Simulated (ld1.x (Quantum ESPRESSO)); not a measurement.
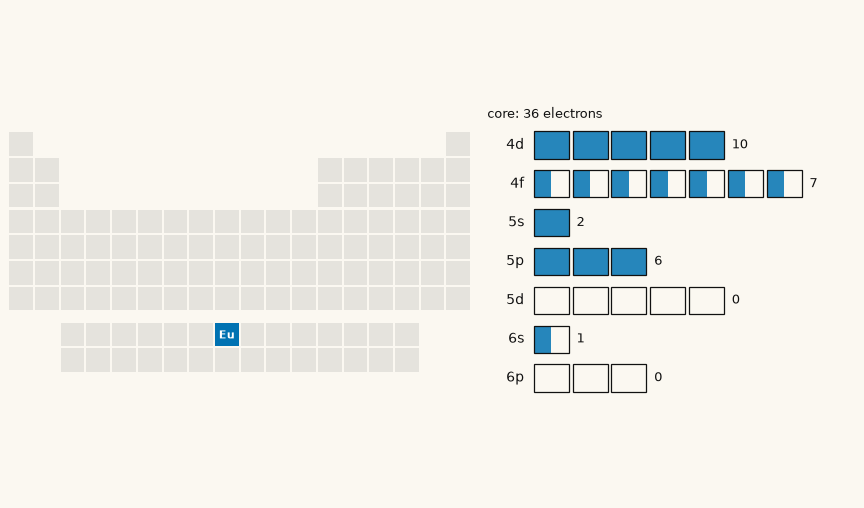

Left, the place of europium in the periodic table; right, the valence shells of the reference configuration: a box for each of the 2l + 1 orbitals, shaded by the share of the shell that is filled, with the electron count at the right.

Pseudopotential generation: Eu (part 1 of 2)

Europium (Eu, Z = 63), core [Kr], reference valence 4d10 4f7 5s2 5p6 5d0 6s1 6p0 (an ion of charge +1), valence charge 27. Computed at this level: TM semilocal potential, PBEsol, scalar-relativistic, made with ld1.x (Quantum ESPRESSO) 7.5.

## Input file
```
 &input
   title='Eu', zed=63., rel=1, dft='PBESOL', iswitch=3,
   config='[Xe] 4f7 5d0 6s1 6p0',
   nld=4, rlderiv=2.95, eminld=-12.0, emaxld=5.0, deld=0.04
 /
 &inputp
   pseudotype=1, tm=.true., lloc=1,
   nlcc=.true., new_core_ps=.true., rcore=1.05,
   file_pseudopw='Eu.pp', file_wfcaegen='ae.wfc', file_wfcncgen='nc.wfc'
 /
4
5S  1  0   2.00   0.00  2.20  2.20  0.0
4D  3  2  10.00   0.00  1.10  1.10  0.0
4F  4  3   7.00   0.00  1.15  1.15  0.0
5P  2  1   6.00   0.00  2.70  2.70  0.0
 &test
   configts(1)='4d10 4f7 5s2 5p6 5d0 6s1 6p0'
 /
```

## Input of the test run
```
 &input
   title='Eu', zed=63., rel=1, dft='PBESOL', iswitch=2,
   config='[Xe] 4f7 5d0 6s1 6p0'
 /
 &test
   file_pseudo='Eu.pp', nconf=8,
   configts(1)='4d10 4f7 5s2 5p6 5d0 6s1 6p0',
   configts(2)='4d10 4f7 5s2 5p6 5d0 6s2 6p0',
   configts(3)='4d10 4f7 5s2 5p6 5d0 6s0 6p0',
   configts(4)='4d10 4f6 5s2 5p6 5d0 6s0 6p0',
   configts(5)='4d10 4f6 5s2 5p6 5d1 6s2 6p0',
   configts(6)='4d10 4f7 5s2 5p6 5d1 6s1 6p0',
   configts(7)='4d10 4f7 5s2 5p6 5d0 6s1.5 6p0',
   configts(8)='4d10 4f7 5s2 5p5 5d0 6s2 6p0'
 /
```

Launched with:
```bash
ld1.x < Eu.in > Eu.out
```

## The program's output
```
     Program LD1 v.7.5
     --------------------------- All-electron run ----------------------------

     Eu
     scalar relativistic calculation

     atomic number is 63.00
     dft =PBESOL   lsd =0 sic =0 latt =0  beta=0.20 tr2=1.0E-14
     Exchange-correlation= PBESOL
                           (   1   4  10   8   0   0   0)
     mesh =1261 r(mesh) = 100.16965 a.u. xmin = -7.00 dx = 0.01250
     1 Ry =  13.60569312 eV, c = 137.03599908

     n l     nl                  e(Ry)          e(Ha)          e(eV)
     1 0     1S 1( 2.00)     -3554.1885     -1777.0942    -48357.1974
     2 0     2S 1( 2.00)      -584.0448      -292.0224     -7946.3342
     2 1     2P 1( 6.00)      -520.4594      -260.2297     -7081.2110
     3 0     3S 1( 2.00)      -128.8572       -64.4286     -1753.1915
     3 1     3P 1( 6.00)      -109.0725       -54.5363     -1484.0074
     4 0     4S 1( 2.00)       -25.9265       -12.9633      -352.7484
     4 1     4P 1( 6.00)       -19.4185        -9.7093      -264.2023
     3 2     3D 1(10.00)       -82.6157       -41.3078     -1124.0432
     5 0     5S 1( 2.00)        -3.7457        -1.8728       -50.9625
     5 1     5P 1( 6.00)        -2.2079        -1.1040       -30.0402
     4 2     4D 1(10.00)       -10.3558        -5.1779      -140.8979
     4 3     4F 1( 7.00)        -0.6580        -0.3290        -8.9526
     5 2     5D 1( 0.00)        -0.5249        -0.2625        -7.1419
     6 0     6S 1( 1.00)        -0.6263        -0.3131        -8.5209
     6 1     6P 1( 0.00)        -0.3899        -0.1950        -5.3049

     final scf error:  8.7E-15 reached in  35 iterations

     Etot =  -21680.166761 Ry,  -10840.083381 Ha, -294973.695806 eV

     Ekin =   23226.856216 Ry,   11613.428108 Ha,  316017.477889 eV
     Encl =  -52826.108003 Ry,  -26413.054001 Ha, -718735.814366 eV
     Eh   =    8395.253723 Ry,    4197.626861 Ha,  114223.245840 eV
     Exc  =    -476.168697 Ry,    -238.084349 Ha,   -6478.605169 eV

     normalization and overlap integrals

     s(1S/1S) =  1.000000  <r> =   0.0223  <r2> =    0.0007  r(max) =   0.0142
     s(2S/2S) =  1.000000  <r> =   0.0951  <r2> =    0.0107  r(max) =   0.0806
     s(2P/2P) =  1.000000  <r> =   0.0839  <r2> =    0.0086  r(max) =   0.0652
     s(3S/3S) =  1.000000  <r> =   0.2497  <r2> =    0.0712  r(max) =   0.2304
     s(3P/3P) =  1.000000  <r> =   0.2481  <r2> =    0.0713  r(max) =   0.2247
     s(4S/4S) =  1.000000  <r> =   0.5662  <r2> =    0.3618  r(max) =   0.5256
     s(4P/4P) =  1.000000  <r> =   0.5996  <r2> =    0.4090  r(max) =   0.5526
     s(3D/3D) =  1.000000  <r> =   0.2260  <r2> =    0.0600  r(max) =   0.1839
     s(5S/5S) =  1.000000  <r> =   1.3801  <r2> =    2.1443  r(max) =   1.2298
     s(5P/5P) =  1.000000  <r> =   1.6255  <r2> =    3.0054  r(max) =   1.4111
     s(4D/4D) =  1.000000  <r> =   0.6544  <r2> =    0.4972  r(max) =   0.5737
     s(4F/4F) =  1.000000  <r> =   0.9668  <r2> =    1.2898  r(max) =   0.5956
     s(5D/5D) =  1.000000  <r> =   2.8066  <r2> =    9.4567  r(max) =   2.0790
     s(6S/6S) =  1.000000  <r> =   3.8466  <r2> =   16.6314  r(max) =   3.3850
     s(6P/6P) =  1.000000  <r> =   4.9266  <r2> =   27.3049  r(max) =   4.2925

     ------------------------ End of All-electron run ------------------------

     --------------------- Generating NC pseudopotential ---------------------

      Generating local pot.: lloc=1, matching radius rcloc =   2.7000

      Computing core charge for nlcc:

       r > 1.06 : true rho core
      Core charge pseudized with two Bessel functions
      Integrated core pseudo-charge :   7.88

      Wfc   5S  rcut= 2.186  Using Troullier-Martins method

      Wfc   4D  rcut= 1.113  Using Troullier-Martins method

      Wfc   4F  rcut= 1.141  Using Troullier-Martins method

     ------------------- End of pseudopotential generation -------------------

     --------------------------- All-electron run ----------------------------

     Eu
     scalar relativistic calculation

     atomic number is 63.00
     dft =PBESOL   lsd =0 sic =0 latt =0  beta=0.20 tr2=1.0E-14
     Exchange-correlation= PBESOL
                           (   1   4  10   8   0   0   0)
     mesh =1261 r(mesh) = 100.16965 a.u. xmin = -7.00 dx = 0.01250
     1 Ry =  13.60569312 eV, c = 137.03599908

     n l     nl                  e(Ry)          e(Ha)          e(eV)
     1 0     1S 1( 2.00)     -3554.1885     -1777.0942    -48357.1974
     2 0     2S 1( 2.00)      -584.0448      -292.0224     -7946.3342
     2 1     2P 1( 6.00)      -520.4594      -260.2297     -7081.2110
     3 0     3S 1( 2.00)      -128.8572       -64.4286     -1753.1915
     3 1     3P 1( 6.00)      -109.0725       -54.5363     -1484.0074
     4 0     4S 1( 2.00)       -25.9265       -12.9633      -352.7484
     4 1     4P 1( 6.00)       -19.4185        -9.7093      -264.2023
     3 2     3D 1(10.00)       -82.6157       -41.3078     -1124.0432
     5 0     5S 1( 2.00)        -3.7457        -1.8728       -50.9625
     5 1     5P 1( 6.00)        -2.2079        -1.1040       -30.0402
     4 2     4D 1(10.00)       -10.3558        -5.1779      -140.8979
     4 3     4F 1( 7.00)        -0.6580        -0.3290        -8.9526
     5 2     5D 1( 0.00)        -0.5249        -0.2625        -7.1419
     6 0     6S 1( 1.00)        -0.6263        -0.3131        -8.5209
     6 1     6P 1( 0.00)        -0.3899        -0.1950        -5.3049

     final scf error:  8.7E-15 reached in  35 iterations

     Etot =  -21680.166761 Ry,  -10840.083381 Ha, -294973.695806 eV

     Ekin =   23226.856216 Ry,   11613.428108 Ha,  316017.477889 eV
     Encl =  -52826.108003 Ry,  -26413.054001 Ha, -718735.814366 eV
     Eh   =    8395.253723 Ry,    4197.626861 Ha,  114223.245840 eV
     Exc  =    -476.168697 Ry,    -238.084349 Ha,   -6478.605169 eV

     normalization and overlap integrals

     s(1S/1S) =  1.000000  <r> =   0.0223  <r2> =    0.0007  r(max) =   0.0142
     s(2S/2S) =  1.000000  <r> =   0.0951  <r2> =    0.0107  r(max) =   0.0806
     s(2P/2P) =  1.000000  <r> =   0.0839  <r2> =    0.0086  r(max) =   0.0652
     s(3S/3S) =  1.000000  <r> =   0.2497  <r2> =    0.0712  r(max) =   0.2304
     s(3P/3P) =  1.000000  <r> =   0.2481  <r2> =    0.0713  r(max) =   0.2247
     s(4S/4S) =  1.000000  <r> =   0.5662  <r2> =    0.3618  r(max) =   0.5256
     s(4P/4P) =  1.000000  <r> =   0.5996  <r2> =    0.4090  r(max) =   0.5526
     s(3D/3D) =  1.000000  <r> =   0.2260  <r2> =    0.0600  r(max) =   0.1839
     s(5S/5S) =  1.000000  <r> =   1.3801  <r2> =    2.1443  r(max) =   1.2298
     s(5P/5P) =  1.000000  <r> =   1.6255  <r2> =    3.0054  r(max) =   1.4111
     s(4D/4D) =  1.000000  <r> =   0.6544  <r2> =    0.4972  r(max) =   0.5737
     s(4F/4F) =  1.000000  <r> =   0.9668  <r2> =    1.2898  r(max) =   0.5956
     s(5D/5D) =  1.000000  <r> =   2.8066  <r2> =    9.4567  r(max) =   2.0790
     s(6S/6S) =  1.000000  <r> =   3.8466  <r2> =   16.6314  r(max) =   3.3850
     s(6P/6P) =  1.000000  <r> =   4.9266  <r2> =   27.3049  r(max) =   4.2925

     ------------------------ End of All-electron run ------------------------

     Computing logarithmic derivative in   2.93185

       Warning: n=3, l=1 expected 1 nodes, found 0
       Setting wfc to zero for this iteration
       (This warning will only be printed once per wavefunction)

     Computing logarithmic derivative in   2.93185
     Computing the partial wave expansion
     R is outside the sphere for l=    0 j= 0.00
       no projector for channel:   1
     R is outside the sphere for l=    2 j= 0.00
     R is outside the sphere for l=    3 j= 0.00

     ---------------------- Testing the pseudopotential ----------------------

     Eu
     scalar relativistic calculation

     atomic number is 63.00   valence charge is 27.00
     dft =PBESOL   lsd =0 sic =0 latt =0  beta=0.20 tr2=1.0E-14
     mesh =1261 r(mesh) = 100.16965 xmin = -7.00 dx = 0.01250

     n l     nl             e AE (Ry)        e PS (Ry)    De AE-PS (Ry)
     3 2     4D   1(10.00)      -10.35580      -10.35583        0.00002
     4 3     4F   1( 7.00)       -0.65801       -0.65797       -0.00004
     1 0     5S   1( 2.00)       -3.74567       -3.74567       -0.00000
     2 1     5P   1( 6.00)       -2.20792       -2.20792        0.00000
     4 2     5D   1( 0.00)       -0.52492       -0.51363       -0.01129  !
     2 0     6S   1( 1.00)       -0.62627       -0.70715        0.08088  !
     3 1     6P   1( 0.00)       -0.38991       -0.11697       -0.27293  !

     eps = 7.6E-15  iter = 19

     Etot =  -21680.166761 Ry,  -10840.083381 Ha, -294973.695806 eV
     Etotps =  -721.498369 Ry,    -360.749185 Ha,   -9816.485398 eV

     Ekin =     472.590780 Ry,     236.295390 Ha,    6429.925131 eV
     Encl =   -1247.249579 Ry,    -623.624790 Ha,  -16969.695023 eV
     Ehrt =     587.811826 Ry,     293.905913 Ha,    7997.587314 eV
     Ecxc =     -77.257273 Ry,     -38.628636 Ha,   -1051.138742 eV
     (Ecc =     -15.515208 Ry,      -7.757604 Ha,    -211.095160 eV)
     Epseu=    -457.394123 Ry,    -228.697062 Ha,   -6223.164079 eV

     ---------------------- End of pseudopotential test ----------------------
```

## Output of the test run (extracts)
```
     ---------------------- Testing the pseudopotential ----------------------

     Eu
     scalar relativistic calculation

     atomic number is 63.00   valence charge is 27.00
     dft =PBESOL   lsd =0 sic =0 latt =0  beta=0.20 tr2=1.0E-14
     mesh =1261 r(mesh) = 100.16965 xmin = -7.00 dx = 0.01250

     n l     nl             e AE (Ry)        e PS (Ry)    De AE-PS (Ry)
     3 2     4D   1(10.00)      -10.35580      -10.35583        0.00002
     4 3     4F   1( 7.00)       -0.65801       -0.65797       -0.00004
     1 0     5S   1( 2.00)       -3.74567       -3.74567       -0.00000
     2 1     5P   1( 6.00)       -2.20792       -2.20792       -0.00000
     4 2     5D   1( 0.00)       -0.52492       -0.51363       -0.01129  !
     2 0     6S   1( 1.00)       -0.62627       -0.70715        0.08088  !
     3 1     6P   1( 0.00)       -0.38991       -0.11697       -0.27293  !

     eps = 2.0E-15  iter = 30

     Etot =  -21680.166761 Ry,  -10840.083381 Ha, -294973.695806 eV
     Etotps =  -721.498366 Ry,    -360.749183 Ha,   -9816.485356 eV

     Ekin =     472.590782 Ry,     236.295391 Ha,    6429.925159 eV
     Encl =   -1247.249580 Ry,    -623.624790 Ha,  -16969.695026 eV
     Ehrt =     587.811826 Ry,     293.905913 Ha,    7997.587316 eV
     Ecxc =     -77.257273 Ry,     -38.628636 Ha,   -1051.138741 eV
     (Ecc =     -15.515208 Ry,      -7.757604 Ha,    -211.095160 eV)
     Epseu=    -457.394122 Ry,    -228.697061 Ha,   -6223.164064 eV

     ---------------------- End of pseudopotential test ----------------------

     ---------------------- Testing the pseudopotential ----------------------

     Eu
     scalar relativistic calculation

     atomic number is 63.00   valence charge is 27.00
     dft =PBESOL   lsd =0 sic =0 latt =0  beta=0.20 tr2=1.0E-14
     mesh =1261 r(mesh) = 100.16965 xmin = -7.00 dx = 0.01250

     n l     nl             e AE (Ry)        e PS (Ry)    De AE-PS (Ry)
     3 2     4D   1(10.00)       -9.90120       -9.84458       -0.05662  !
     4 3     4F   1( 7.00)       -0.20258       -0.14894       -0.05364  !
     1 0     5S   1( 2.00)       -3.28520       -3.23536       -0.04984  !
     2 1     5P   1( 6.00)       -1.74866       -1.70133       -0.04733  !
     4 2     5D   1( 0.00)       -0.11575       -0.07106       -0.04468  !
     2 0     6S   1( 2.00)       -0.26760       -0.29115        0.02356  !
     3 1     6P   1( 0.00)       -0.08668       -0.08668        0.00000

     eps = 3.5E-15  iter = 29

     Etot =  -21680.610364 Ry,  -10840.305182 Ha, -294979.731335 eV
     Etotps =  -721.991921 Ry,    -360.995961 Ha,   -9823.200519 eV
     dEtot_ae =      -0.443603 Ry
     dEtot_ps =      -0.493555 Ry,   Delta E=       0.049952 Ry

     Ekin =     471.638729 Ry,     235.819365 Ha,    6416.971818 eV
     Encl =   -1261.024251 Ry,    -630.512125 Ha,  -17157.108977 eV
     Ehrt =     601.245210 Ry,     300.622605 Ha,    8180.357816 eV
     Ecxc =     -77.628765 Ry,     -38.814382 Ha,   -1056.193153 eV
     (Ecc =     -15.515208 Ry,      -7.757604 Ha,    -211.095160 eV)
     Epseu=    -456.222845 Ry,    -228.111422 Ha,   -6207.228023 eV

     ---------------------- End of pseudopotential test ----------------------

     ---------------------- Testing the pseudopotential ----------------------

     Eu
     scalar relativistic calculation

     atomic number is 63.00   valence charge is 27.00
     dft =PBESOL   lsd =0 sic =0 latt =0  beta=0.20 tr2=1.0E-14
     mesh =1261 r(mesh) = 100.16965 xmin = -7.00 dx = 0.01250

     n l     nl             e AE (Ry)        e PS (Ry)    De AE-PS (Ry)
     3 2     4D   1(10.00)      -10.88649      -10.97051        0.08402  !
     4 3     4F   1( 7.00)       -1.18888       -1.26593        0.07705  !
     1 0     5S   1( 2.00)       -4.28282       -4.35032        0.06751  !
     2 1     5P   1( 6.00)       -2.74066       -2.80320        0.06254  !
     4 2     5D   1( 0.00)       -0.99657       -1.03573        0.03915  !
     2 0     6S   1( 0.00)       -1.01370       -1.17995        0.16625  !
     3 1     6P   1( 0.00)       -0.71589       -0.21599       -0.49989  !

     eps = 5.5E-15  iter = 19

     Etot =  -21679.348672 Ry,  -10839.674336 Ha, -294962.565144 eV
     Etotps =  -720.558892 Ry,    -360.279446 Ha,   -9803.703157 eV
     dEtot_ae =       0.818089 Ry
     dEtot_ps =       0.939474 Ry,   Delta E=      -0.121386 Ry

     Ekin =     473.959067 Ry,     236.979533 Ha,    6448.541612 eV
     Encl =   -1230.768613 Ry,    -615.384307 Ha,  -16745.460057 eV
     Ehrt =     572.309019 Ry,     286.154509 Ha,    7786.660881 eV
     Ecxc =     -76.815340 Ry,     -38.407670 Ha,   -1045.125950 eV
     (Ecc =     -15.515208 Ry,      -7.757604 Ha,    -211.095160 eV)
     Epseu=    -459.243023 Ry,    -229.621512 Ha,   -6248.319643 eV

     ---------------------- End of pseudopotential test ----------------------

     ---------------------- Testing the pseudopotential ----------------------

     Eu
     scalar relativistic calculation

     atomic number is 63.00   valence charge is 27.00
     dft =PBESOL   lsd =0 sic =0 latt =0  beta=0.20 tr2=1.0E-14
     mesh =1261 r(mesh) = 100.16965 xmin = -7.00 dx = 0.01250

     n l     nl             e AE (Ry)        e PS (Ry)    De AE-PS (Ry)
     3 2     4D   1(10.00)      -12.22209      -12.28592        0.06383  !
     4 3     4F   1( 6.00)       -2.43627       -2.49135        0.05508  !
     1 0     5S   1( 2.00)       -5.36051       -5.43818        0.07767  !
     2 1     5P   1( 6.00)       -3.74583       -3.81045        0.06462  !
     4 2     5D   1( 0.00)       -1.80325       -1.83731        0.03406  !
     2 0     6S   1( 0.00)       -1.62093       -1.89799        0.27706  !
     3 1     6P   1( 0.00)       -1.23618       -0.37085       -0.86533  !

     eps = 8.8E-15  iter = 18

     Etot =  -21677.552238 Ry,  -10838.776119 Ha, -294938.123406 eV
     Etotps =  -718.695978 Ry,    -359.347989 Ha,   -9778.356924 eV
     dEtot_ae =       2.614523 Ry
     dEtot_ps =       2.802388 Ry,   Delta E=      -0.187865 Ry

     Ekin =     459.607176 Ry,     229.803588 Ha,    6253.274200 eV
     Encl =   -1197.862653 Ry,    -598.931326 Ha,  -16297.751659 eV
     Ehrt =     542.594613 Ry,     271.297307 Ha,    7382.375798 eV
     Ecxc =     -75.336888 Ry,     -37.668444 Ha,   -1025.010574 eV
     (Ecc =     -15.515208 Ry,      -7.757604 Ha,    -211.095160 eV)
     Epseu=    -447.698227 Ry,    -223.849114 Ha,   -6091.244690 eV

     ---------------------- End of pseudopotential test ----------------------

     ---------------------- Testing the pseudopotential ----------------------

     Eu
     scalar relativistic calculation

     atomic number is 63.00   valence charge is 27.00
     dft =PBESOL   lsd =0 sic =0 latt =0  beta=0.20 tr2=1.0E-14
     mesh =1261 r(mesh) = 100.16965 xmin = -7.00 dx = 0.01250

     n l     nl             e AE (Ry)        e PS (Ry)    De AE-PS (Ry)
     3 2     4D   1(10.00)      -10.39716      -10.28843       -0.10874  !
     4 3     4F   1( 6.00)       -0.61735       -0.51374       -0.10361  !
     1 0     5S   1( 2.00)       -3.54614       -3.48609       -0.06004  !
     2 1     5P   1( 6.00)       -1.95827       -1.89488       -0.06339  !
     4 2     5D   1( 1.00)       -0.19552       -0.13476       -0.06075  !
     2 0     6S   1( 2.00)       -0.30007       -0.34614        0.04606  !
     3 1     6P   1( 0.00)       -0.09677       -0.02903       -0.06774  !

     eps = 2.1E-15  iter = 32

     Etot =  -21680.359526 Ry,  -10840.179763 Ha, -294976.318511 eV
     Etotps =  -721.767833 Ry,    -360.883916 Ha,   -9820.151635 eV
     dEtot_ae =      -0.192765 Ry
     dEtot_ps =      -0.269467 Ry,   Delta E=       0.076701 Ry

     Ekin =     458.557095 Ry,     229.278548 Ha,    6238.987118 eV
     Encl =   -1251.508109 Ry,    -625.754055 Ha,  -17027.635273 eV
     Ehrt =     592.457800 Ry,     296.228900 Ha,    8060.799021 eV
     Ecxc =     -76.925130 Ry,     -38.462565 Ha,   -1046.619716 eV
     (Ecc =     -15.515208 Ry,      -7.757604 Ha,    -211.095160 eV)
     Epseu=    -444.349489 Ry,    -222.174744 Ha,   -6045.682785 eV

     ---------------------- End of pseudopotential test ----------------------

     ---------------------- Testing the pseudopotential ----------------------

     Eu
     scalar relativistic calculation

     atomic number is 63.00   valence charge is 27.00
     dft =PBESOL   lsd =0 sic =0 latt =0  beta=0.20 tr2=1.0E-14
     mesh =1261 r(mesh) = 100.16965 xmin = -7.00 dx = 0.01250

     n l     nl             e AE (Ry)        e PS (Ry)    De AE-PS (Ry)
     3 2     4D   1(10.00)       -9.83227       -0.00000       -9.83227  !
     4 3     4F   1( 7.00)       -0.13206       -0.00000       -0.13206  !
     1 0     5S   1( 2.00)       -3.20803       -0.00000       -3.20803  !
     2 1     5P   1( 6.00)       -1.67679       -0.03377       -1.64302  !
     4 2     5D   1( 1.00)       -0.07840       -0.00000       -0.07840  !
     2 0     6S   1( 1.00)       -0.24324       -0.00000       -0.24324  !
     3 1     6P   1( 0.00)       -0.07754       -0.07754        0.00000

     eps = 2.5E-01  iter =201

     Etot =  -21680.451232 Ry,  -10840.225616 Ha, -294977.566224 eV
     Etotps =  -279.158387 Ry,    -139.579193 Ha,   -3798.143345 eV
     dEtot_ae =      -0.284471 Ry
     dEtot_ps =     442.339979 Ry,   Delta E=    -442.624450 Ry

     Ekin =     297.210573 Ry,     148.605286 Ha,    4043.755844 eV
     Encl =    -760.295175 Ry,    -380.147588 Ha,  -10344.342837 eV
     Ehrt =     270.078177 Ry,     135.039089 Ha,    3674.600797 eV
     Ecxc =     -47.659498 Ry,     -23.829749 Ha,    -648.440506 eV
     (Ecc =     -15.515208 Ry,      -7.757604 Ha,    -211.095160 eV)
     Epseu=     -38.492463 Ry,     -19.246232 Ha,    -523.716642 eV

     ---------------------- End of pseudopotential test ----------------------
```

(Continued in part 2.) Outcome of the run: generated; the Bessel test doesn't meet the 5p level; the pseudo-atom misses its reference levels by up to 1.10 eV (6s, which has no pseudo-wave of its own); ld1.x warns of wrong node counts.

The calculation behind this took 5.7 s of wall time on one thread (processor not recorded).
